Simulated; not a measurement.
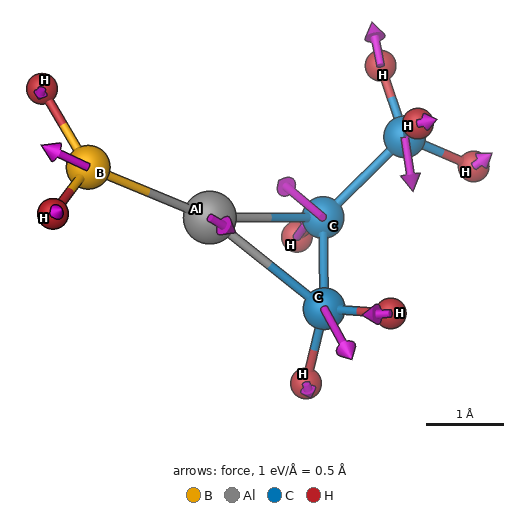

Starting geometry of C3H8AlB (coarse preliminary run) with the computed forces as purple arrows. Style: ball-and-stick. Shown at a tilt.

The start comes from a force field.

These are results of RKS PBE-D4/def2-SVP, not measurements. (force threshold 0.03 eV/Å; at most 200 steps)

Question: Is this structure relaxed? If not, where do the atoms go?

Answer: It isn't relaxed: the largest force vector, on a C atom, is 2.68 eV/Å. The final displacements have little in common with the starting forces (cosine between the two patterns 0.14). An H atom moves most after the best rigid fit: 1.40 Å. Largest moves by element: H 1.40 Å, C 0.10 Å, B 0.09 Å, Al 0.06 Å. Among the contacts that change: C–H 1.178 → 1.108 Å, C–C 1.465 → 1.508 Å, C–H 1.070 → 1.108 Å, Al–C 1.988 → 2.023 Å. Among the angles between lasting bonds that change: H–C–H 112.6° → 106.4°, C–C–H 108.0° → 112.3°, C–C–H 106.7° → 110.9°. Among other motions, torsion angles change about Al–B by about 85°. After 12 accepted moves (14 points after the start) the energy has fallen by 1.001 eV. Largest force component: 2.4 eV/Å at the start, 0.019 eV/Å at the end. The line search rejected the trial steps at points 9, 12 of the run, counted from 0.

Cost: the run behind this (13 atoms in its input) took 21 s (wall time) on 4 threads of Arm Neoverse V2. Command: `dft run in.yaml --threads 4 --pin off --events-out ev --progress --plain --max-ram 10444MiB`. The host was shared, and the program was a development build.
